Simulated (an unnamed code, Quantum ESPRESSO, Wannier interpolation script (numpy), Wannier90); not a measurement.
**honeycomb GaP sheet capped with H on both sides: intrinsic spin Hall effect**

Aim: the intrinsic spin Hall conductivity of honeycomb GaP sheet capped with H on both sides and its change with filling.

Calculated with the unnamed code; PBE, plane waves, spinors with spin–orbit coupling; Wannier interpolation.

### 1. The starting structure

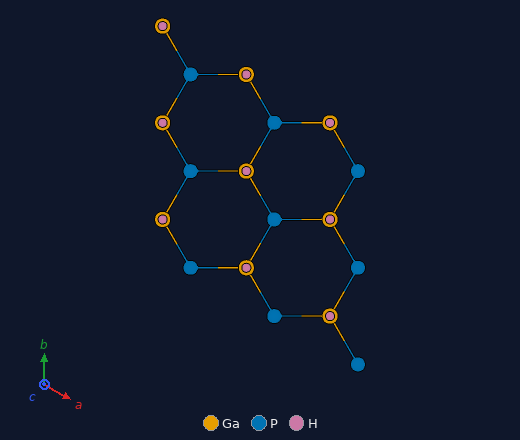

The cell as given, from above (gallium orange, phosphorus blue, hydrogen pink). 3×3×1 cells are drawn.

The cell holds 4 atoms: 1 Ga, 1 P and 2 H. Its edges and angles: a = 4.019 Å, b = 4.019 Å, c = 16.510 Å, α = 90.0°, β = 90.0°, γ = 120.0°. own sheet built from covalent radii, 13 A of vacuum; start for a relaxation. Vacuum lies along c.

 

### 2. Coarse relaxation

The built sheet is only a guess, so atoms and in-plane cell are relaxed first, cheaply: no spin–orbit coupling and a coarse mesh. The height of the cell is held.

Input file input.yaml:

```yaml
crystal:
  lattice:
    - [4.019224, 0.0, 0.0]
    - [-2.009612, 3.48075, 0.0]
    - [0.0, 0.0, 16.51]
  atoms:
    - { symbol: Ga, position: [0.33333333, 0.66666667, 0.51589945] }
    - { symbol: P, position: [0.66666667, 0.33333333, 0.47955784] }
    - { symbol: H, position: [0.33333333, 0.66666667, 0.60857056] }
    - { symbol: H, position: [0.66666667, 0.33333333, 0.39597214] }
kpoints:
  mp_grid: { grid: [5, 5, 1] }
scf:
  occupations: { method: fermi_dirac, width: 0.05 }
  max_iter: 100
hamiltonian:
  xc: pbe
relax:
  adjacent_minimum: "off"
  f_tol: 0.05
  max_steps: 40
  cell: { fix: [c, alpha, beta] }
```

Command:

```sh
dft run input.yaml --threads 4 --pin off --max-ram 10240MiB --backend cpu --events-out ev --progress --plain --runs-dir out
```

Numbers of over 12 decimals in the logs are rounded to 6 here.

Output:

```text
Engine: dft, aarch64-unknown-linux-gnu
Pseudopotentials: kind: paw
Pseudopotential: Ga, paw, valence charge 13, recommended cutoff 420 eV (normal), Ga.paw
Pseudopotential: P, paw, valence charge 5, recommended cutoff 420 eV (normal), P.paw
Pseudopotential: H, paw, valence charge 1, recommended cutoff 420 eV (normal), H.paw
Functional definition: PBE
  parameter kappa = 0.804
[...]
cell:  # Å, volume = 218.9949 Å³
    - [3.913616, 0.0, 0]
    - [-1.956808, 3.389291, 0]
    - [0, 0, 16.51]
  atoms:
    - { symbol: Ga, position: [0.333333, 0.666667, 0.521233] }
    - { symbol: P, position: [0.666667, 0.333333, 0.474594] }
    - { symbol: H, position: [0.333333, 0.666667, 0.615747] }
    - { symbol: H, position: [0.666667, 0.333333, 0.388427] }
[key lines of the parts left out:]
SCF converged after 7 iterations
Free energy (F): -4570.833316 eV
Fermi energy:    -1.879163 eV
P = ⅓ Tr σ = -0.0099 GPa (-0.099 kbar)
```

Wall time 3.6 s (4 threads of Arm Neoverse V2, shared host); peak memory 0.42 GiB.

The steps of the relaxation:

```
step  energy less that of the first step (eV)  largest force component (eV/Å)  pressure (GPa)  volume (Å³)
   1                                   0.0000                          1.0354            0.36       230.97
   2                                  -0.0857                          0.9842           -0.37       220.26
   3                                  -0.1224                          0.1880           -0.10       221.63
   4                                  -0.1249                          0.0289           -0.05       220.00
   5                                  -0.1253                          0.0067            0.00       218.99
  6*                                  -0.1237                          0.0061           -0.01       218.99
```

Relaxation steps marked * repeat the geometry before them on a plane-wave basis chosen anew for their cell, so energy and pressure can jump there.

The run keeps the 6 symmetry operations that it works with, so distortions that break them were not tested.

```
cell as run  before  after  change
      a (Å)   4.019  3.914  -2.6 %
      b (Å)   4.019  3.914  -2.6 %
```

The atoms that moved most (Å, along periodic axes as changes of fractional coordinates times the final cell, across vacuum about the mean position):

```
atom     dx     dy      dz  length
  H4  0.000  0.000  -0.125   0.125
  H3  0.000  0.000   0.118   0.118
 Ga1  0.000  0.000   0.088   0.088
  P2  0.000  0.000  -0.082   0.082
```

The relaxed structure:

```xyz
4
Lattice="3.9136 0.0000 0.0000 -1.9568 3.3893 0.0000 0.0000 0.0000 16.5100" Properties=species:S:1:pos:R:3
Ga    0.0000    2.2595    8.6056
P     1.9568    1.1298    7.8355
H     0.0000    2.2595   10.1660
H     1.9568    1.1298    6.4129
```

### 3. Relaxation

A finer mesh and a tighter force limit carry the relaxation on; a new start also renews the basis for the changed cell.

Input file input.yaml:

```yaml
crystal:
  lattice:
    - [3.9136155821, 0.0, 0.0]
    - [-1.9568077911, 3.3892905148, 0.0]
    - [0.0, 0.0, 16.51]
  atoms:
    - { symbol: Ga, position: [0.3333333333, 0.6666666667, 0.5212327461] }
    - { symbol: P, position: [0.6666666667, 0.3333333333, 0.4745935808] }
    - { symbol: H, position: [0.3333333333, 0.6666666667, 0.6157466701] }
    - { symbol: H, position: [0.6666666667, 0.3333333333, 0.3884269931] }
kpoints:
  mp_grid: { grid: [7, 7, 1] }
scf:
  occupations: { method: fermi_dirac, width: 0.05 }
  max_iter: 100
hamiltonian:
  xc: pbe
relax:
  adjacent_minimum: "off"
  f_tol: 0.01
  max_steps: 60
  cell: { fix: [c, alpha, beta] }
```

Output:

```text
[...]
Crystal: 4 atoms, lattice volume = 218.995 Å³
Basis set: ecut = 420 eV, 4339 PW (Γ), exchange–correlation on 54×54×240 points (8 copies of the dense FFT grid, shifted against one another)
Bands: 14, of which v1, the nominal top of the filled ones, is band 10 counted from 1 (9 counted from 0)
Symmetry: 6 space group operations
[...]
k-points: 8 of 49 (time reversal used)
[...]
--- Relaxed structure (1 steps of the walk, 1 accepted, 1 SCFs on fresh bases) ---
[...]
cell:  # Å, volume = 218.9949 Å³
    - [3.913616, 2.8867517263828e-11, 0.0]
    - [-1.956808, 3.389291, 0.0]
    - [0.0, 0.0, 16.51]
  atoms:
    - { symbol: Ga, position: [0.333333, 0.666667, 0.5212327461] }
    - { symbol: P, position: [0.666667, 0.333333, 0.474594] }
    - { symbol: H, position: [0.333333, 0.666667, 0.6157466701] }
    - { symbol: H, position: [0.666667, 0.333333, 0.3884269931] }
[key lines of the parts left out:]
SCF converged after 6 iterations
Free energy (F): -4570.851437 eV
Fermi energy:    -1.886685 eV
P = ⅓ Tr σ = -0.0258 GPa (-0.258 kbar)
```

Run time: 1.4 s. Hardware: 4 threads; peak memory 0.42 GiB; 4.8 s of CPU time.

Little changed from the start: no atom moved by 0.005 Å and no cell edge by 0.1 %.

### 4. The state with spin–orbit coupling

A spin Hall current needs spin–orbit coupling here, so the states are spinors from the start. The run fixes the density and the energy scale for the windows of the Wannier step. A path through the zone is solved too, as a test for the model.

input.yaml, the sections that differ from step 3:

```yaml
kpoints:
  mp_grid: { grid: [6, 6, 1] }
  band_path:
    path:
      - [0.0, 0.0, 0.0]
      - [0.5, 0.0, 0.0]
      - [0.3333333333, 0.3333333333, 0.0]
      - [0.0, 0.0, 0.0]
    npoints: 15
scf:
  occupations: { method: fermi_dirac, width: 0.05 }
  n_extra_bands: 12
  max_iter: 120
magnetization:
  noncollinear: true
  spin_orbit: true
output:
  write_bands: true
  eigenvalues: true
checkpoint:
  write: ck
# crystal, hamiltonian: as in step 3
# relax: removed
```

Output:

```text
[...]
non-collinear run that drives no moment, with spin-orbit: no starting moment large enough to seed its density (crystal.atoms[].spin), no starting occupations that ask for one, no magnetisation constraint and no magnetic field, so the semilocal B_xc is pinned to zero
Crystal: 4 atoms, lattice volume = 218.995 Å³
Basis set: ecut = 420 eV, 4339 PW (Γ)
Bands: 32, of which v1, the nominal top of the filled ones, is band 20 counted from 1 (19 counted from 0)
Symmetry: 6 space group operations + 6 with time reversal
[...]
k-points: 7 of 36 (time reversal used)
Projection manifold: j_resolved (fully-relativistic pseudo-atomic orbitals)
[...]
SCF iter   1: F=—  HF=-4571.679600 eV  |F-HF|=—  |Δ(HF+E_count)|=         —  Δρ=3.28e-2  dr2=2.29e0  dr2_m=0.00e0 (ungated)  ethr=3.10e-3  |M|=0.00e0 ∫|m|=0.00e0 μB  |m|>n=0.0e0 m-floor=0.0e0 τ_xc=0.0e0  β_m=0.30  ⟨swp⟩=10.0  Hψ=1474  notcnv=0  defer=4
[...]
SCF iter   9: F=-4570.930921 eV  HF=-4570.930921 eV  |F-HF|=3.97e-9  |Δ(HF+E_count)|=   3.01e-8  Δρ=1.97e-6  dr2=6.45e-9  dr2_m=0.00e0 (ungated)  ethr=5.00e-10  |M|=0.00e0 ∫|m|=0.00e0 μB  |m|>n=0.0e0 m-floor=0.0e0 τ_xc=0.0e0  ⟨swp⟩=13.4  Hψ=1221  notcnv=0
SCF 1 converged in 9 iterations: F = -4570.930921 eV  dr2 = 6.45e-9
[...]
NSCF: frozen V_eff on 46 k-points
SCF converged after 9 iterations
Magnetization: |M| = 0.0000 μB,  M = (+0.0000, +0.0000, +0.0000) μB
Absolute magnetization: 0.0000 μB (∫|m|)
  site 0: m = (+0.0000, +0.0000, +0.0000) μB, |m| = 0.0000 μB  (R = 0.64 Å)
  site 1: m = (+0.0000, +0.0000, +0.0000) μB, |m| = 0.0000 μB  (R = 0.59 Å)
  site 2: m = (+0.0000, +0.0000, +0.0000) μB, |m| = 0.0000 μB  (R = 0.64 Å)
  site 3: m = (+0.0000, +0.0000, +0.0000) μB, |m| = 0.0000 μB  (R = 0.59 Å)
Free energy (F): -4570.930921 eV
[...]
Internal energy: -4570.930921 eV  (E = F + TS)
E sigma→0 (E₀):  -4570.930921 eV
Fermi energy:    -1.880363 eV
[...]
--- Band table (eV; the first three rows and the last of 7) ---
  k-point 0: bands = [... 16 lower, -3.1216, -3.1216, -3.0611, -3.0611, -0.7127, -0.7127, 0.9493, 0.9493, ... 8 higher]
  k-point 1: bands = [... 16 lower, -4.4832, -4.4466, -3.5000, -3.4976, 0.3131, 0.3191, 1.1537, 1.1563, ... 8 higher]
  k-point 2: bands = [... 16 lower, -4.8008, -4.7932, -4.1205, -4.1187, 0.0040, 0.0160, 1.5474, 1.5542, ... 8 higher]
  k-point 6: bands = [... 16 lower, -6.0362, -6.0150, -4.6948, -4.6866, 1.7555, 1.7778, 1.8651, 1.8750, ... 8 higher]
```

Elapsed: 12 s, on 4 threads; peak memory 0.88 GiB; 49 s of CPU time.

Numbers from this step:

```
Fermi energy                      : -1.880 eV
gap, the smaller of mesh and path : 2.348 eV
```

The run, held to time reversal, converged; its Fermi energy lies at -1.88 eV on this program's zero.

### 5. Topological invariants

The run restarts from the converged density, follows the filled states over planes of the zone, and reads parities where the symmetry of the state allows it.

input.yaml, the sections that differ from step 4:

```yaml
kpoints:
  mp_grid: { grid: [6, 6, 1] }
checkpoint:
  read: ck
output:
  topological_invariants: true
# crystal, scf, hamiltonian, magnetization: as in step 4
```

Output:

```text
[...]
Crystal: 4 atoms, lattice volume = 218.995 Å³
Basis set: ecut = 420 eV, 4339 PW (Γ)
Bands: 32, of which v1, the nominal top of the filled ones, is band 20 counted from 1 (19 counted from 0)
[... 1 set-up line left out ...]
[...]
k-points: 7 of 36 (time reversal used)
[...]
--- Topological invariants of the lowest 20 bands, as many as the electrons (of this functional, at the state reached) ---
  two sampled axes: the sheet's index is ν = 0
  bands 20 and 21 are separated throughout the plane, as estimated from the states at the SCF's k-points
  smallest direct gap kept (no minimum is searched for): 2.3484 eV, known to 1.3e-4 eV, at k = (0.0000, 0.0000, 0.0000) in reciprocal vectors
  plane       ν
  k3 = 0      0
[key lines of the parts left out:]
Converged-ψ floor refinement (derivative, response, wavefunction or occupation consumer): ⟨swp⟩=6.9  Hψ=1687  notcnv=0
SCF converged after 3 iterations
Magnetization: |M| = 0.0000 μB,  M = (+0.0000, +0.0000, +0.0000) μB
Free energy (F): -4570.930921 eV
Fermi energy:    -1.880327 eV
```

Wall time 10 s (4 threads); peak memory 0.86 GiB.

Planes of the zone:

```
normal   place  result
    b3  centre   ν = 0
```

The Z₂ index is 0: no edge states are protected by time reversal.

### 6. The Wannier set

The dense sums are done on a tight-binding model made from this coarse mesh. The frozen window covers the Fermi energy, where the model has to be best; the outer window reaches high to give the trial orbitals states to project on.

Trial orbitals: Ga 4s, Ga 4p, P 3s, P 3p and H 1s (20 spinor functions). The windows are counted from the Fermi energy of the run before: outer to 11.5 eV above it, frozen to 3.7 eV.

Edit input.yaml of step 5 so:

```diff
@@ -24,2 +24,11 @@
 output:
-  topological_invariants: true
+  wannier:
+    kmesh: [4, 4, 1]
+    projections:
+      - { species: Ga, l: s, shell: 4 }
+      - { species: Ga, l: p, shell: 4 }
+      - { species: P, l: s, shell: 3 }
+      - { species: P, l: p, shell: 3 }
+      - { species: H, l: s, shell: 1 }
+    seedname: w
+    disentanglement: { window: [-14.42, 9.58], frozen_window: [-14.42, 1.81] }
```

Output:

```text
[...]
Crystal: 4 atoms, lattice volume = 218.995 Å³
Basis set: ecut = 420 eV, 4339 PW (Γ)
Bands: 32, of which v1, the nominal top of the filled ones, is band 20 counted from 1 (19 counted from 0)
[... 1 set-up line left out ...]
[...]
k-points: 7 of 36 (time reversal used)
Projection manifold: j_resolved (fully-relativistic pseudo-atomic orbitals)
[...]
SCF iter   3: F=-4570.930921 eV  HF=-4570.930921 eV  |F-HF|=2.87e-10  |Δ(HF+E_count)|=   2.67e-9  Δρ=6.25e-7  dr2=8.81e-10  dr2_m=0.00e0 (ungated)  ethr=1.43e-11  |M|=0.00e0 ∫|m|=0.00e0 μB  |m|>n=0.0e0 m-floor=0.0e0 τ_xc=0.0e0  ⟨swp⟩=1.0  Hψ=615  notcnv=0
SCF 1 converged in 3 iterations: F = -4570.930921 eV  dr2 = 8.81e-10
[...]
WARN: eigensolver did not converge in 2 slots of this pass, the one above among them; of largest residual over every band (k=5): 2 band(s) unlocked (lowest unlocked band 30, counted from 0; max residual 3.48e-6 eV among the unlocked bands, 3.48e-6 eV over every band); of lowest unlocked band (k=2): band 30
the Wannier pass solved 6 of the 16 points of its mesh, and has the states at the others by symmetry: states obtained by the crystal's operations at points that were solved too leave a residual of 1.88e-13 eV (read by the count's bands and the next), within 6.67e-6 eV
[...]
SCF converged after 3 iterations
Magnetization: |M| = 0.0000 μB,  M = (+0.0000, +0.0000, +0.0000) μB
Absolute magnetization: 0.0000 μB (∫|m|)
  site 0: m = (+0.0000, +0.0000, +0.0000) μB, |m| = 0.0000 μB  (R = 0.64 Å)
  site 1: m = (+0.0000, +0.0000, +0.0000) μB, |m| = 0.0000 μB  (R = 0.59 Å)
  site 2: m = (+0.0000, +0.0000, +0.0000) μB, |m| = 0.0000 μB  (R = 0.64 Å)
  site 3: m = (+0.0000, +0.0000, +0.0000) μB, |m| = 0.0000 μB  (R = 0.59 Å)
Free energy (F): -4570.930921 eV
[...]
Internal energy: -4570.930921 eV  (E = F + TS)
E sigma→0 (E₀):  -4570.930921 eV
Fermi energy:    -1.880327 eV
[...]
--- Band table (eV; the first three rows and the last of 7) ---
  k-point 0: bands = [... 16 lower, -3.1216, -3.1216, -3.0611, -3.0611, -0.7127, -0.7127, 0.9493, 0.9493, ... 8 higher]
  k-point 1: bands = [... 16 lower, -4.4832, -4.4466, -3.5000, -3.4976, 0.3131, 0.3191, 1.1537, 1.1563, ... 8 higher]
  k-point 2: bands = [... 16 lower, -4.8008, -4.7932, -4.1204, -4.1187, 0.0040, 0.0160, 1.5475, 1.5542, ... 8 higher]
  k-point 6: bands = [... 16 lower, -6.0361, -6.0150, -4.6948, -4.6866, 1.7555, 1.7779, 1.8651, 1.8750, ... 8 higher]
```

The job ended after 18 s (4 threads; peak memory 0.94 GiB).

The run warns that some states missed the solver's threshold; the test on the path below shows whether that reached the model.

The run wrote the overlaps, projections and energies for the next step.

### 7. Sums over the zone

The spin Berry curvature peaks sharply where spin–orbit coupling splits states near the Fermi energy, so the sum is repeated on finer meshes, and a temperature smooths the occupation step.

A script picks the subspace from the projections, lowers the spread by a short descent, and takes spin and orbital operators from the orthonormalised projections. Pairs of states closer than 0.02 eV are damped in the spin and orbital sums (the key broadening serves the optics alone). Meshes are rounded to multiples of the Wannier mesh, and the results are averaged over the point group, which imposes its zeros and equalities. The tops of the windows are set anew from the energies on the Wannier mesh. The cell holds 16.5 Å along the normal, vacuum included. Logs give S/cm of that cell; tables and results give the sheet's conductance, and components with a current or field along the normal have no meaning.

Input file berry.in:

```
seed = w
model = projections
fermi_energy = -1.88691
temperature = 100
threads = 4
meshes = 48 48 1  104 104 1  156 156 1
reduce_mesh = true
outer_window = -14.42 9.35
frozen_window = -14.42 2.06
subspace_iterations = 15
spread_steps = 150
start = atomic
broadening = 0.2
plane = -0.5 -0.5 -0.0  1 0 0  0 1 0
plane_points = 61
bands_file = bands.tsv
path = 0 0 0  0.5 -0 0  0.33333333 0.33333333 0  0 0 0
check_window = 2.67
```

Command:

```sh
python berry.py berry.in
```

Output:

```text
Wannier interpolation of Berry-phase quantities

 bands 56, functions 20, k-points 16 (4 4 1), neighbours 8
 states in the outer window: 38 to 45; frozen: 14 to 16
 subspace: Omega_I = 35.1925 A^2 after 15 iterations; least singular value of the projections 2.56e-01; spread descent 39 steps; share on the trial orbitals 0.9334
 total spread 45.2036 A^2
   n      centre (A)                     spread (A^2)
   1    0.0000    2.9432    8.5682     2.3830
   2    0.0000    2.9432    8.5682     2.3830
   3    0.0000    2.2523    6.4170     4.1084
   4    0.0000    2.2523    6.4170     4.1084
   5    0.0000    2.4127    8.7484     3.3624
   6    0.0000    2.4127    8.7484     3.3624
[...]
sums are averaged over 12 operations of the point group (6 with time reversal)

 bands on the path within 2.67 eV of the Fermi level: miss against the run's own, r.m.s. 69.4 meV, largest 204 meV (261 levels)
 model ready after 1 s

 anomalous Hall conductivity at the Fermi level (S/cm)
   mesh            T = 0: yz          zx          xy    |  T: yz          zx          xy       seconds   points summed
   48   48    1          0.0         0.0         0.0  |         0.0         0.0         0.0       0.5      2304
  104  104    1          0.0         0.0         0.0  |         0.0         0.0         0.0       0.3      1120
  156  156    1          0.0         0.0         0.0  |         0.0         0.0         0.0       0.5      2352
 mesh 48 48 1: spin Hall z:xy x:yz y:zx      -0.2       0.8       0.6; orbital     -96.6      -8.8    -115.9; Nernst   0.000   0.000   0.000
 mesh 104 104 1: spin Hall z:xy x:yz y:zx      -0.2       0.8       0.6; orbital     -98.6      -8.8    -116.9; Nernst   0.000   0.000   0.000
 mesh 156 156 1: spin Hall z:xy x:yz y:zx      -0.2       0.8       0.6; orbital     -98.6      -8.8    -116.9; Nernst   0.000   0.000   0.000
 largest part removed by the averaging on the shifted mesh 48 48 1 (noise of model and mesh): ahc 0, shc 0, ohc 4

 at the Fermi level, T = 100 K: states below 10.000, density of states 0.000 /eV a cell
[...]
plasma energies xx yy zz (eV):    0.000    0.000    0.000
[...]
spin Hall conductivity ((hbar/e) S/cm); rows current, columns field
   x         0.4        0.0        0.0
             0.0       -0.4        0.8
             0.0       -0.6        0.0
   y         0.0       -0.4       -0.8
            -0.4        0.0        0.0
             0.6        0.0        0.0
   z         0.0       -0.2        0.0
             0.2        0.0        0.0
             0.0        0.0        0.0
 orbital (atom-centred) Hall conductivity ((hbar/e) S/cm); rows current, columns field
   x        31.3        0.0        0.0
             0.0      -31.3       -8.8
             0.0      116.9        0.0
   y         0.0      -31.3        8.8
           -31.3        0.0        0.0
          -116.9        0.0        0.0
   z         0.0      -98.6        0.0
            98.6        0.0        0.0
             0.0        0.0        0.0
[...]
curvature map on 61 x 61 points: largest |Omega| x y z (A^2)        1.0        0.9        1.5

 done after 3 s
```

Run time: 3 s. Hardware: 4 threads; peak memory 0.1 GiB; 6.5 s of CPU time.

The model misses the run's bands near the Fermi energy by more than 50 meV r.m.s. or 400 meV, so its sums are not taken as properties.

Numbers from this step:

```
least singular value of the projections            : 0.2564
miss along the path near the Fermi energy, r.m.s.  : 0.06943 eV
miss along the path near the Fermi energy, largest : 0.2035 eV
```

### 8. What came out

| Quantity | Value |
| --- | --- |
| Hall conductivities | none obtained |

In words: No Hall value is taken from this chain: the model missed its limits, as told above.

[Logs and program files are shortened in this print: banners, set-up blocks, solver, clock and traceback lines can be left out without a mark of their own.]

[Logs are printed without paths, hosts, clocks, repeated set-up lines and the standing remarks that a program may print on its own settings, such as how far it seeks lower states.]

[Hosts, paths, dates, database ids (printed as entryN), source tags and the programs' standing remarks are cut or masked in the printed files.]

[Where a cell is said to come from a database of computed structures, the database is the Materials Project.]

[Lattice constants of own cells that a recipe calls measured were typed without a cited source.]

[This study's Quantum ESPRESSO runs used version 7.5.]
